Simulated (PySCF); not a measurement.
# C6H4, triplet, SMILES `[c]1c[c]ccc1`: electronic structure

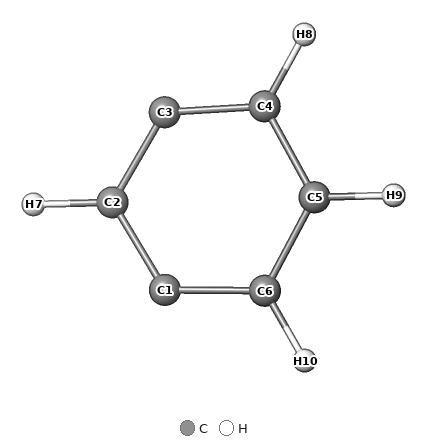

The molecule, with its atoms numbered as below. No frequency check shows the geometry to be a minimum.

Coordinates in Å:

```
C1       0.7347    1.1723    0.0000
C2       1.4527    0.0032    0.0000
C3       0.7408   -1.1684    0.0000
C4      -0.6246   -1.2169    0.0000
C5      -1.3073   -0.0029    0.0000
C6      -0.6309    1.2137    0.0000
H7       2.5341    0.0054    0.0000
H8      -1.1638   -2.1519    0.0000
H9      -2.3882   -0.0050    0.0000
H10     -1.1748    2.1459    0.0000
```

## 1. Bonding charge

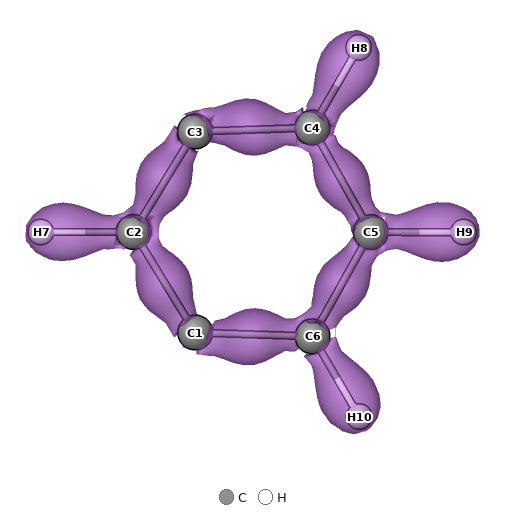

Deformation density (molecule less spherical, spin-averaged free atoms at the same positions), surfaces at ±0.3 e/Å³; purple: gain, green: loss.

Level of theory: PBE0/6-31+G* (PySCF), at a geometry from GFN2-xTB. The stability of the open-shell solution wasn't checked. GFN2-xTB doesn't know the spin state, so this open-shell geometry is rough.

**How much density has each bond gained at its critical point, relative to the free atoms?**

C4–H8 and C6–H10: +0.69 e/Å³ at the bond critical point (bond length 1.08 Å). C5–H9: +0.69 e/Å³ at the bond critical point (bond length 1.08 Å). C2–H7: +0.67 e/Å³ at the bond critical point (bond length 1.08 Å). C3–C4 and C1–C6: +0.64 e/Å³ at the bond critical point (bond length 1.37 Å). C2–C3 and C1–C2: +0.63 e/Å³ at the bond critical point (bond length 1.37 Å). C5–C6 and C4–C5: +0.60 e/Å³ at the bond critical point (bond length 1.39 Å). In all, 2.3 electrons gather in the regions of gain relative to the promolecule.

**Where do the Hirshfeld charges lie?**

The highest Hirshfeld charge is on H7 (+0.07 e), the lowest on C2 (−0.07 e).

## 2. Electrostatic potential

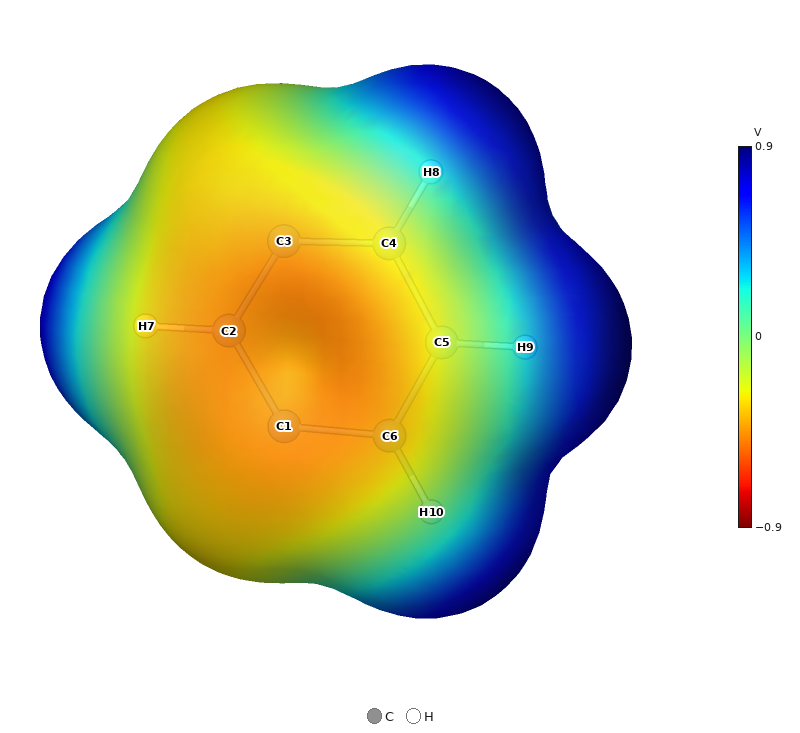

Electrostatic potential on the surface of electron density 0.001 a.u.

**Where are the extremes of the potential on the surface?**

Highest: 0.87 V, 1.3 Å from H9. Further maxima include −0.41 V, over the middle of C2, C3, C4 and C5, about 2.2 Å from them. Lowest: −0.49 V, off the C3–C4 bond (2.1 Å from its atoms), and at like points elsewhere. The surface is sampled at points, so like sites can differ by a few per cent and only the strongest of them is named.

**What volume does the surface enclose, and what is the dipole moment?**

About 110 Å³; the dipole moment is 0.9 D.

## 3. Spin density

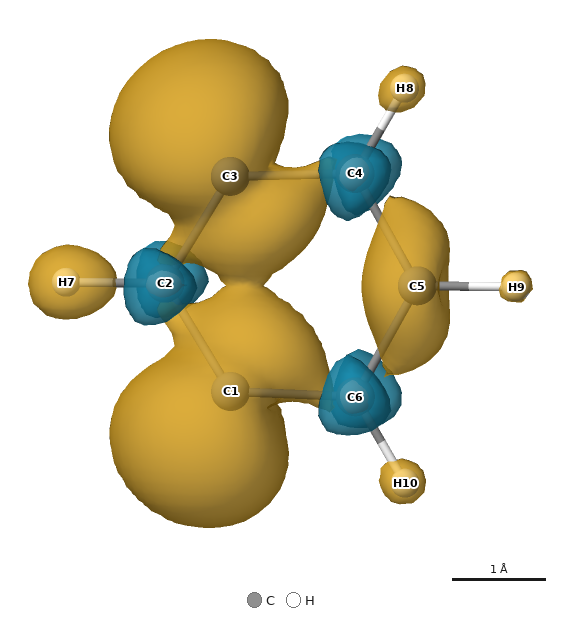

Spin density ρα − ρβ at ±0.03 e/Å³ (yellow: excess α, teal: excess β).

**Where is the unpaired spin?**

Hirshfeld spin populations: C1 and C3 +0.85, C5 +0.09 and C2 +0.09. ⟨S²⟩ = 2.03, against 2.00 for a pure state. The picture also shows regions of β spin from spin polarisation; the Hirshfeld sums, whose atoms overlap, net them against the α spin of neighbours.

The PySCF run shown took 13 s on 1 thread of Intel(R) Xeon(R) 6975P-C (Granite Rapids), on a shared host.
